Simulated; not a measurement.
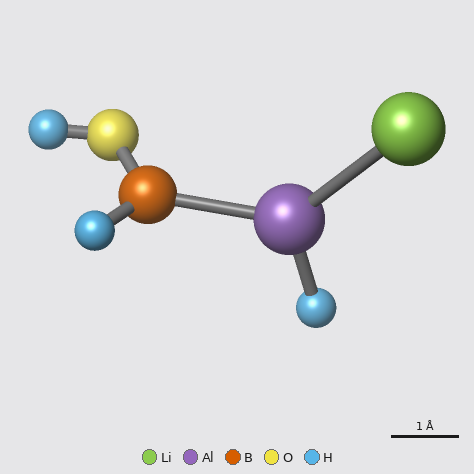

Ball-and-stick drawing of a structure.

Computed geometry: PBE0-D4/def2-TZVP optimisation. No frequency run is at hand to confirm it as a minimum.

Describe the molecule.

The molecule is AlBH₃LiO. This geometry has C1 symmetry. Coordination: 1 Al trigonal planar; 1 B trigonal planar; 1 O bent.

The PBE0-D4/def2-TZVP run behind this (7 atoms in its input) took 20 s of wall time on 2 threads of Arm Neoverse V2. The host was shared, and the program was a development build.
